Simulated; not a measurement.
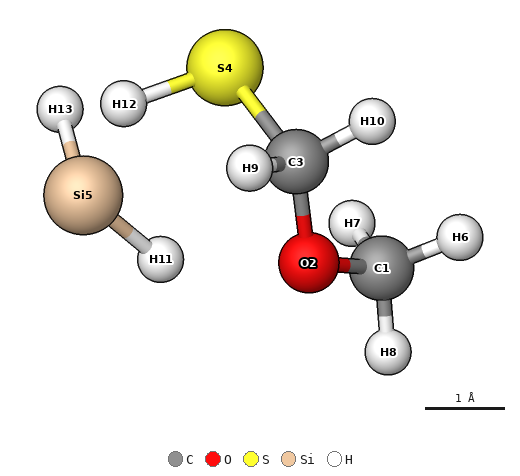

Fig. 1: The structure as given in the input (ball-and-stick view, seen at a tilt; atoms are numbered from 1 in the order of the input). Bond lengths as drawn: C–H 1.10 to 1.11 Å, C–O 1.39 to 1.43 Å, C–S 1.89 Å, H–S 1.46 Å and H–Si 1.53 Å.

# Molecular dynamics, with input and output: C2H8OSSi (part 1 of 5)

The run: molecular dynamics of C2H8OSSi. Method and program: UKS PBE-D4/6-31G*.

It belongs to a series of runs on one base structure; here: dynamics from the highest image of the converged band. Figures and captions count atoms from 1; the log counts them from 0 in places.

## Input
```yaml
crystal:
  periodic: [false, false, false]
  atoms:
    - { symbol: C, position_ang: [-0.721468, -0.619857, 1.492752] }
    - { symbol: O, position_ang: [0.594873, -0.233693, 1.092638] }
    - { symbol: C, position_ang: [1.04042, -0.896312, -0.040184] }
    - { symbol: S, position_ang: [0.148836, -0.411126, -1.639218] }
    - { symbol: Si, position_ang: [0.020029, 2.109957, -1.215731] }
    - { symbol: H, position_ang: [-0.775711, -1.71149, 1.67764] }
    - { symbol: H, position_ang: [-1.467155, -0.338384, 0.724698] }
    - { symbol: H, position_ang: [-0.933747, -0.075443, 2.42371] }
    - { symbol: H, position_ang: [2.105696, -0.651978, -0.1636] }
    - { symbol: H, position_ang: [0.898326, -1.994142, 0.01575] }
    - { symbol: H, position_ang: [-1.033474, 1.97325, -0.118298] }
    - { symbol: H, position_ang: [1.076945, 0.703644, -1.823545] }
    - { symbol: H, position_ang: [-0.933072, 2.110775, -2.411813] }
magnetization:
  spin_polarized: true
basis:
  gaussian: { orbitals: "6-31G*" }
hamiltonian:
  xc: pbe
  dispersion: d4
md:
  timestep: 0.5
  n_steps: 200
  ensemble: nve
  temperature: 100.0
  initial_velocities: maxwell_boltzmann
  seed: 5420
```

Run on 2 threads of Intel Xeon Gold (Sapphire Rapids), 16 GiB of memory available, shared host.

Run as:
```bash
dft run input.yaml --threads 2 --pin off --max-ram 3072MiB --backend cpu --events-out ev --progress --plain --runs-dir out
```

## Output
```
Engine: dft, x86_64-unknown-linux-gnu
Functional definition: PBE
  parameter kappa = 0.804
  parameter beta = 0.06672455060314922
  exchange = pbe_x(kappa = kappa, mu = beta*pi^2/3)
  correlation = pbe_c(beta = beta)
1245 factors; their error is unknown
mean field evaluation 1: about -22941.7866 eV, gradient 3.2e1 eV
mean field evaluation 2: about -22928.0712 eV, gradient 6.3e1 eV
mean field evaluation 4: about -22946.7924 eV, gradient 4.4e0 eV
mean field evaluation 8: about -22946.9096 eV, gradient 1.9e-1 eV
mean field evaluation 16: about -22946.8154 eV, gradient 3.5e-4 eV
mean field -22946.81543006 eV, -843.2799131446 hartree, gradient 3.1e-5 eV, S^2 0.000000; 0 other end points of the search recorded, 0 dependent functions left out
the calculation of the forces begins
reference -22946.81546308 eV, -843.2799143581 hartree; 29, 29 occupied and 70, 70 virtual orbitals, 1245 factors
md step     0: t =     0.00 fs  T =   100.0 K  F+E_penalty+E_count = -22947.14005168 eV  E_kin = 0.142186 eV  conserved = -22946.99786568 eV  (32 SCF iters)
these checks for a lower state are left out or cut short: starts, cluster_reference, orbital_swaps, neighbouring_geometries, increment
1245 factors; their error is unknown
mean field -22946.81242882 eV, -843.2798028512 hartree, gradient 2.6e-5 eV, S^2 0.000000; 0 other end points of the search recorded, 0 dependent functions left out
the calculation of the forces begins
reference -22946.81246188 eV, -843.2798040659 hartree; 29, 29 occupied and 70, 70 virtual orbitals, 1245 factors
md step     1: t =     0.50 fs  T =    97.8 K  F+E_penalty+E_count = -22947.13688452 eV  E_kin = 0.139051 eV  conserved = -22946.99783313 eV  (34 SCF iters)
[... from here on the SCF iterations and repeated set-up lines of each step are left out, up to the last step ...]
md step     2: t =     1.00 fs  T =    91.7 K  F+E_penalty+E_count = -22947.12806539 eV  E_kin = 0.130366 eV  conserved = -22946.99769945 eV  (34 SCF iters)
md step     3: t =     1.50 fs  T =    83.2 K  F+E_penalty+E_count = -22947.11576143 eV  E_kin = 0.118261 eV  conserved = -22946.99750019 eV  (34 SCF iters)
md step     4: t =     2.00 fs  T =    74.4 K  F+E_penalty+E_count = -22947.10312384 eV  E_kin = 0.105820 eV  conserved = -22946.99730417 eV  (28 SCF iters)
md step     5: t =     2.50 fs  T =    67.5 K  F+E_penalty+E_count = -22947.09321963 eV  E_kin = 0.096033 eV  conserved = -22946.99718622 eV  (28 SCF iters)
md step     6: t =     3.00 fs  T =    63.8 K  F+E_penalty+E_count = -22947.08788962 eV  E_kin = 0.090700 eV  conserved = -22946.99718971 eV  (28 SCF iters)
md step     7: t =     3.50 fs  T =    63.1 K  F+E_penalty+E_count = -22947.08709054 eV  E_kin = 0.089787 eV  conserved = -22946.99730310 eV  (28 SCF iters)
md step     8: t =     4.00 fs  T =    64.4 K  F+E_penalty+E_count = -22947.08906598 eV  E_kin = 0.091598 eV  conserved = -22946.99746806 eV  (28 SCF iters)
md step     9: t =     4.50 fs  T =    65.8 K  F+E_penalty+E_count = -22947.09122834 eV  E_kin = 0.093616 eV  conserved = -22946.99761250 eV  (29 SCF iters)
md step    10: t =     5.00 fs  T =    65.8 K  F+E_penalty+E_count = -22947.09126548 eV  E_kin = 0.093581 eV  conserved = -22946.99768467 eV  (29 SCF iters)
md step    11: t =     5.50 fs  T =    63.5 K  F+E_penalty+E_count = -22947.08796044 eV  E_kin = 0.090292 eV  conserved = -22946.99766820 eV  (29 SCF iters)
md step    12: t =     6.00 fs  T =    59.0 K  F+E_penalty+E_count = -22947.08147436 eV  E_kin = 0.083895 eV  conserved = -22946.99757902 eV  (28 SCF iters)
md step    13: t =     6.50 fs  T =    53.2 K  F+E_penalty+E_count = -22947.07313097 eV  E_kin = 0.075681 eV  conserved = -22946.99745022 eV  (28 SCF iters)
md step    14: t =     7.00 fs  T =    47.5 K  F+E_penalty+E_count = -22947.06490815 eV  E_kin = 0.067589 eV  conserved = -22946.99731962 eV  (28 SCF iters)
md step    15: t =     7.50 fs  T =    43.3 K  F+E_penalty+E_count = -22947.05884340 eV  E_kin = 0.061624 eV  conserved = -22946.99721980 eV  (28 SCF iters)
md step    16: t =     8.00 fs  T =    41.7 K  F+E_penalty+E_count = -22947.05650632 eV  E_kin = 0.059333 eV  conserved = -22946.99717358 eV  (28 SCF iters)
md step    17: t =     8.50 fs  T =    43.2 K  F+E_penalty+E_count = -22947.05862201 eV  E_kin = 0.061429 eV  conserved = -22946.99719301 eV  (28 SCF iters)
md step    18: t =     9.00 fs  T =    47.5 K  F+E_penalty+E_count = -22947.06488237 eV  E_kin = 0.067606 eV  conserved = -22946.99727647 eV  (28 SCF iters)
md step    19: t =     9.50 fs  T =    53.8 K  F+E_penalty+E_count = -22947.07396981 eV  E_kin = 0.076560 eV  conserved = -22946.99740973 eV  (27 SCF iters)
md step    20: t =    10.00 fs  T =    60.6 K  F+E_penalty+E_count = -22947.08379318 eV  E_kin = 0.086227 eV  conserved = -22946.99756632 eV  (29 SCF iters)
md step    21: t =    10.50 fs  T =    66.3 K  F+E_penalty+E_count = -22947.09192508 eV  E_kin = 0.094217 eV  conserved = -22946.99770841 eV  (34 SCF iters)
md step    22: t =    11.00 fs  T =    69.2 K  F+E_penalty+E_count = -22947.09620123 eV  E_kin = 0.098407 eV  conserved = -22946.99779448 eV  (33 SCF iters)
md step    23: t =    11.50 fs  T =    68.6 K  F+E_penalty+E_count = -22947.09537389 eV  E_kin = 0.097584 eV  conserved = -22946.99778945 eV  (34 SCF iters)
md step    24: t =    12.00 fs  T =    64.7 K  F+E_penalty+E_count = -22947.08963873 eV  E_kin = 0.091957 eV  conserved = -22946.99768172 eV  (34 SCF iters)
md step    25: t =    12.50 fs  T =    58.6 K  F+E_penalty+E_count = -22947.08078110 eV  E_kin = 0.083283 eV  conserved = -22946.99749762 eV  (34 SCF iters)
md step    26: t =    13.00 fs  T =    52.3 K  F+E_penalty+E_count = -22947.07173336 eV  E_kin = 0.074431 eV  conserved = -22946.99730222 eV  (28 SCF iters)
md step    27: t =    13.50 fs  T =    48.1 K  F+E_penalty+E_count = -22947.06555604 eV  E_kin = 0.068380 eV  conserved = -22946.99717626 eV  (28 SCF iters)
md step    28: t =    14.00 fs  T =    47.1 K  F+E_penalty+E_count = -22947.06420780 eV  E_kin = 0.067033 eV  conserved = -22946.99717497 eV  (28 SCF iters)
md step    29: t =    14.50 fs  T =    49.5 K  F+E_penalty+E_count = -22947.06771012 eV  E_kin = 0.070413 eV  conserved = -22946.99729680 eV  (28 SCF iters)
md step    30: t =    15.00 fs  T =    53.9 K  F+E_penalty+E_count = -22947.07417206 eV  E_kin = 0.076688 eV  conserved = -22946.99748395 eV  (28 SCF iters)
md step    31: t =    15.50 fs  T =    58.4 K  F+E_penalty+E_count = -22947.08066247 eV  E_kin = 0.083006 eV  conserved = -22946.99765606 eV  (29 SCF iters)
md step    32: t =    16.00 fs  T =    61.0 K  F+E_penalty+E_count = -22947.08444088 eV  E_kin = 0.086691 eV  conserved = -22946.99775000 eV  (34 SCF iters)
md step    33: t =    16.50 fs  T =    60.6 K  F+E_penalty+E_count = -22947.08394803 eV  E_kin = 0.086206 eV  conserved = -22946.99774190 eV  (34 SCF iters)
md step    34: t =    17.00 fs  T =    57.4 K  F+E_penalty+E_count = -22947.07920531 eV  E_kin = 0.081559 eV  conserved = -22946.99764662 eV  (34 SCF iters)
md step    35: t =    17.50 fs  T =    52.1 K  F+E_penalty+E_count = -22947.07161804 eV  E_kin = 0.074116 eV  conserved = -22946.99750160 eV  (29 SCF iters)
md step    36: t =    18.00 fs  T =    46.5 K  F+E_penalty+E_count = -22947.06340387 eV  E_kin = 0.066052 eV  conserved = -22946.99735156 eV  (28 SCF iters)
md step    37: t =    18.50 fs  T =    42.0 K  F+E_penalty+E_count = -22947.05689843 eV  E_kin = 0.059664 eV  conserved = -22946.99723448 eV  (28 SCF iters)
md step    38: t =    19.00 fs  T =    39.9 K  F+E_penalty+E_count = -22947.05394172 eV  E_kin = 0.056765 eV  conserved = -22946.99717636 eV  (28 SCF iters)
md step    39: t =    19.50 fs  T =    41.0 K  F+E_penalty+E_count = -22947.05545290 eV  E_kin = 0.058264 eV  conserved = -22946.99718848 eV  (28 SCF iters)
md step    40: t =    20.00 fs  T =    45.0 K  F+E_penalty+E_count = -22947.06124181 eV  E_kin = 0.063974 eV  conserved = -22946.99726743 eV  (28 SCF iters)
md step    41: t =    20.50 fs  T =    51.1 K  F+E_penalty+E_count = -22947.07006138 eV  E_kin = 0.072665 eV  conserved = -22946.99739637 eV  (28 SCF iters)
md step    42: t =    21.00 fs  T =    57.9 K  F+E_penalty+E_count = -22947.07988140 eV  E_kin = 0.082334 eV  conserved = -22946.99754705 eV  (29 SCF iters)
md step    43: t =    21.50 fs  T =    63.8 K  F+E_penalty+E_count = -22947.08834814 eV  E_kin = 0.090665 eV  conserved = -22946.99768292 eV  (34 SCF iters)
md step    44: t =    22.00 fs  T =    67.2 K  F+E_penalty+E_count = -22947.09337134 eV  E_kin = 0.095607 eV  conserved = -22946.99776484 eV  (34 SCF iters)
md step    45: t =    22.50 fs  T =    67.5 K  F+E_penalty+E_count = -22947.09373728 eV  E_kin = 0.095975 eV  conserved = -22946.99776190 eV  (34 SCF iters)
md step    46: t =    23.00 fs  T =    64.6 K  F+E_penalty+E_count = -22947.08957872 eV  E_kin = 0.091914 eV  conserved = -22946.99766481 eV  (33 SCF iters)
md step    47: t =    23.50 fs  T =    59.8 K  F+E_penalty+E_count = -22947.08248830 eV  E_kin = 0.084990 eV  conserved = -22946.99749870 eV  (34 SCF iters)
md step    48: t =    24.00 fs  T =    54.7 K  F+E_penalty+E_count = -22947.07510131 eV  E_kin = 0.077779 eV  conserved = -22946.99732231 eV  (29 SCF iters)
md step    49: t =    24.50 fs  T =    51.3 K  F+E_penalty+E_count = -22947.07017655 eV  E_kin = 0.072969 eV  conserved = -22946.99720743 eV  (28 SCF iters)
md step    50: t =    25.00 fs  T =    50.8 K  F+E_penalty+E_count = -22947.06950207 eV  E_kin = 0.072299 eV  conserved = -22946.99720292 eV  (28 SCF iters)
md step    51: t =    25.50 fs  T =    53.3 K  F+E_penalty+E_count = -22947.07315351 eV  E_kin = 0.075846 eV  conserved = -22946.99730787 eV  (28 SCF iters)
md step    52: t =    26.00 fs  T =    57.7 K  F+E_penalty+E_count = -22947.07950595 eV  E_kin = 0.082034 eV  conserved = -22946.99747230 eV  (28 SCF iters)
md step    53: t =    26.50 fs  T =    62.1 K  F+E_penalty+E_count = -22947.08598907 eV  E_kin = 0.088364 eV  conserved = -22946.99762534 eV  (33 SCF iters)
md step    54: t =    27.00 fs  T =    65.0 K  F+E_penalty+E_count = -22947.09017072 eV  E_kin = 0.092460 eV  conserved = -22946.99771026 eV  (33 SCF iters)
md step    55: t =    27.50 fs  T =    65.4 K  F+E_penalty+E_count = -22947.09064659 eV  E_kin = 0.092942 eV  conserved = -22946.99770446 eV  (33 SCF iters)
md step    56: t =    28.00 fs  T =    63.2 K  F+E_penalty+E_count = -22947.08741923 eV  E_kin = 0.089800 eV  conserved = -22946.99761885 eV  (33 SCF iters)
md step    57: t =    28.50 fs  T =    59.3 K  F+E_penalty+E_count = -22947.08175148 eV  E_kin = 0.084265 eV  conserved = -22946.99748655 eV  (33 SCF iters)
md step    58: t =    29.00 fs  T =    55.1 K  F+E_penalty+E_count = -22947.07567071 eV  E_kin = 0.078324 eV  conserved = -22946.99734669 eV  (28 SCF iters)
md step    59: t =    29.50 fs  T =    52.1 K  F+E_penalty+E_count = -22947.07135453 eV  E_kin = 0.074121 eV  conserved = -22946.99723398 eV  (28 SCF iters)
md step    60: t =    30.00 fs  T =    51.6 K  F+E_penalty+E_count = -22947.07057256 eV  E_kin = 0.073399 eV  conserved = -22946.99717343 eV  (28 SCF iters)
md step    61: t =    30.50 fs  T =    54.2 K  F+E_penalty+E_count = -22947.07428396 eV  E_kin = 0.077107 eV  conserved = -22946.99717673 eV  (28 SCF iters)
md step    62: t =    31.00 fs  T =    59.9 K  F+E_penalty+E_count = -22947.08243770 eV  E_kin = 0.085194 eV  conserved = -22946.99724383 eV  (28 SCF iters)
md step    63: t =    31.50 fs  T =    67.9 K  F+E_penalty+E_count = -22947.09397578 eV  E_kin = 0.096613 eV  conserved = -22946.99736234 eV  (28 SCF iters)
md step    64: t =    32.00 fs  T =    77.0 K  F+E_penalty+E_count = -22947.10703469 eV  E_kin = 0.109525 eV  conserved = -22946.99750922 eV  (33 SCF iters)
md step    65: t =    32.50 fs  T =    85.6 K  F+E_penalty+E_count = -22947.11932477 eV  E_kin = 0.121673 eV  conserved = -22946.99765183 eV  (33 SCF iters)
md step    66: t =    33.00 fs  T =    92.1 K  F+E_penalty+E_count = -22947.12865737 eV  E_kin = 0.130906 eV  conserved = -22946.99775175 eV  (33 SCF iters)
md step    67: t =    33.50 fs  T =    95.5 K  F+E_penalty+E_count = -22947.13355016 eV  E_kin = 0.135776 eV  conserved = -22946.99777412 eV  (33 SCF iters)
md step    68: t =    34.00 fs  T =    95.7 K  F+E_penalty+E_count = -22947.13376684 eV  E_kin = 0.136067 eV  conserved = -22946.99769967 eV  (33 SCF iters)
md step    69: t =    34.50 fs  T =    93.6 K  F+E_penalty+E_count = -22947.13058220 eV  E_kin = 0.133041 eV  conserved = -22946.99754134 eV  (33 SCF iters)
md step    70: t =    35.00 fs  T =    90.9 K  F+E_penalty+E_count = -22947.12654663 eV  E_kin = 0.129196 eV  conserved = -22946.99735039 eV  (33 SCF iters)
md step    71: t =    35.50 fs  T =    89.7 K  F+E_penalty+E_count = -22947.12467763 eV  E_kin = 0.127477 eV  conserved = -22946.99720038 eV  (33 SCF iters)
md step    72: t =    36.00 fs  T =    91.5 K  F+E_penalty+E_count = -22947.12731927 eV  E_kin = 0.130164 eV  conserved = -22946.99715572 eV  (33 SCF iters)
md step    73: t =    36.50 fs  T =    97.0 K  F+E_penalty+E_count = -22947.13517929 eV  E_kin = 0.137946 eV  conserved = -22946.99723298 eV  (33 SCF iters)
md step    74: t =    37.00 fs  T =   105.3 K  F+E_penalty+E_count = -22947.14707545 eV  E_kin = 0.149683 eV  conserved = -22946.99739286 eV  (33 SCF iters)
md step    75: t =    37.50 fs  T =   114.6 K  F+E_penalty+E_count = -22947.16053025 eV  E_kin = 0.162968 eV  conserved = -22946.99756249 eV  (32 SCF iters)
md step    76: t =    38.00 fs  T =   123.2 K  F+E_penalty+E_count = -22947.17287791 eV  E_kin = 0.175203 eV  conserved = -22946.99767484 eV  (33 SCF iters)
md step    77: t =    38.50 fs  T =   129.8 K  F+E_penalty+E_count = -22947.18230577 eV  E_kin = 0.184610 eV  conserved = -22946.99769591 eV  (33 SCF iters)
md step    78: t =    39.00 fs  T =   134.2 K  F+E_penalty+E_count = -22947.18840282 eV  E_kin = 0.190772 eV  conserved = -22946.99763079 eV  (33 SCF iters)
md step    79: t =    39.50 fs  T =   136.9 K  F+E_penalty+E_count = -22947.19211322 eV  E_kin = 0.194603 eV  conserved = -22946.99751065 eV  (32 SCF iters)
md step    80: t =    40.00 fs  T =   139.2 K  F+E_penalty+E_count = -22947.19526562 eV  E_kin = 0.197888 eV  conserved = -22946.99737759 eV  (32 SCF iters)
md step    81: t =    40.50 fs  T =   142.5 K  F+E_penalty+E_count = -22947.19992744 eV  E_kin = 0.202659 eV  conserved = -22946.99726825 eV  (32 SCF iters)
md step    82: t =    41.00 fs  T =   148.1 K  F+E_penalty+E_count = -22947.20780923 eV  E_kin = 0.210600 eV  conserved = -22946.99720957 eV  (32 SCF iters)
md step    83: t =    41.50 fs  T =   156.6 K  F+E_penalty+E_count = -22947.21983283 eV  E_kin = 0.222618 eV  conserved = -22946.99721455 eV  (32 SCF iters)
md step    84: t =    42.00 fs  T =   167.8 K  F+E_penalty+E_count = -22947.23591815 eV  E_kin = 0.238635 eV  conserved = -22946.99728318 eV  (32 SCF iters)
md step    85: t =    42.50 fs  T =   181.2 K  F+E_penalty+E_count = -22947.25498534 eV  E_kin = 0.257583 eV  conserved = -22946.99740255 eV  (31 SCF iters)
md step    86: t =    43.00 fs  T =   195.2 K  F+E_penalty+E_count = -22947.27516033 eV  E_kin = 0.277610 eV  conserved = -22946.99754994 eV  (32 SCF iters)
md step    87: t =    43.50 fs  T =   208.5 K  F+E_penalty+E_count = -22947.29415364 eV  E_kin = 0.296460 eV  conserved = -22946.99769324 eV  (32 SCF iters)
md step    88: t =    44.00 fs  T =   219.4 K  F+E_penalty+E_count = -22947.30977935 eV  E_kin = 0.311984 eV  conserved = -22946.99779554 eV  (33 SCF iters)
md step    89: t =    44.50 fs  T =   227.0 K  F+E_penalty+E_count = -22947.32053427 eV  E_kin = 0.322709 eV  conserved = -22946.99782559 eV  (33 SCF iters)
md step    90: t =    45.00 fs  T =   230.9 K  F+E_penalty+E_count = -22947.32608489 eV  E_kin = 0.328316 eV  conserved = -22946.99776842 eV  (33 SCF iters)
md step    91: t =    45.50 fs  T =   232.0 K  F+E_penalty+E_count = -22947.32746555 eV  E_kin = 0.329825 eV  conserved = -22946.99764007 eV  (33 SCF iters)
md step    92: t =    46.00 fs  T =   231.6 K  F+E_penalty+E_count = -22947.32679798 eV  E_kin = 0.329308 eV  conserved = -22946.99749007 eV  (33 SCF iters)
md step    93: t =    46.50 fs  T =   231.5 K  F+E_penalty+E_count = -22947.32651757 eV  E_kin = 0.329135 eV  conserved = -22946.99738277 eV  (33 SCF iters)
md step    94: t =    47.00 fs  T =   232.8 K  F+E_penalty+E_count = -22947.32837884 eV  E_kin = 0.331011 eV  conserved = -22946.99736747 eV  (33 SCF iters)
md step    95: t =    47.50 fs  T =   235.8 K  F+E_penalty+E_count = -22947.33270978 eV  E_kin = 0.335260 eV  conserved = -22946.99744937 eV  (33 SCF iters)
md step    96: t =    48.00 fs  T =   239.6 K  F+E_penalty+E_count = -22947.33832537 eV  E_kin = 0.340738 eV  conserved = -22946.99758776 eV  (32 SCF iters)
md step    97: t =    48.50 fs  T =   242.9 K  F+E_penalty+E_count = -22947.34313722 eV  E_kin = 0.345418 eV  conserved = -22946.99771964 eV  (32 SCF iters)
md step    98: t =    49.00 fs  T =   244.3 K  F+E_penalty+E_count = -22947.34510920 eV  E_kin = 0.347317 eV  conserved = -22946.99779258 eV  (32 SCF iters)
md step    99: t =    49.50 fs  T =   242.8 K  F+E_penalty+E_count = -22947.34307190 eV  E_kin = 0.345287 eV  conserved = -22946.99778491 eV  (33 SCF iters)
md step   100: t =    50.00 fs  T =   238.7 K  F+E_penalty+E_count = -22947.33708053 eV  E_kin = 0.339374 eV  conserved = -22946.99770684 eV  (33 SCF iters)
md step   101: t =    50.50 fs  T =   232.6 K  F+E_penalty+E_count = -22947.32828478 eV  E_kin = 0.330697 eV  conserved = -22946.99758805 eV  (33 SCF iters)
md step   102: t =    51.00 fs  T =   225.8 K  F+E_penalty+E_count = -22947.31848145 eV  E_kin = 0.321018 eV  conserved = -22946.99746341 eV  (33 SCF iters)
md step   103: t =    51.50 fs  T =   219.6 K  F+E_penalty+E_count = -22947.30956907 eV  E_kin = 0.312206 eV  conserved = -22946.99736344 eV  (32 SCF iters)
md step   104: t =    52.00 fs  T =   215.0 K  F+E_penalty+E_count = -22947.30306830 eV  E_kin = 0.305761 eV  conserved = -22946.99730771 eV  (32 SCF iters)
md step   105: t =    52.50 fs  T =   212.7 K  F+E_penalty+E_count = -22947.29979902 eV  E_kin = 0.302494 eV  conserved = -22946.99730509 eV  (32 SCF iters)
md step   106: t =    53.00 fs  T =   212.7 K  F+E_penalty+E_count = -22947.29973312 eV  E_kin = 0.302379 eV  conserved = -22946.99735416 eV  (32 SCF iters)
md step   107: t =    53.50 fs  T =   214.2 K  F+E_penalty+E_count = -22947.30201716 eV  E_kin = 0.304572 eV  conserved = -22946.99744488 eV  (32 SCF iters)
md step   108: t =    54.00 fs  T =   216.3 K  F+E_penalty+E_count = -22947.30514597 eV  E_kin = 0.307588 eV  conserved = -22946.99755786 eV  (32 SCF iters)
md step   109: t =    54.50 fs  T =   217.7 K  F+E_penalty+E_count = -22947.30727681 eV  E_kin = 0.309609 eV  conserved = -22946.99766731 eV  (35 SCF iters)
md step   110: t =    55.00 fs  T =   217.3 K  F+E_penalty+E_count = -22947.30665488 eV  E_kin = 0.308912 eV  conserved = -22946.99774293 eV  (33 SCF iters)
md step   111: t =    55.50 fs  T =   214.0 K  F+E_penalty+E_count = -22947.30209981 eV  E_kin = 0.304344 eV  conserved = -22946.99775617 eV  (33 SCF iters)
```

Cost: the PBE-D4/6-31G* dynamics run behind this (13 atoms in its input) took 6.8 min (wall time) on 2 threads of Intel Xeon Gold 6455B (Sapphire Rapids). The machine was shared, and the program was a development build.
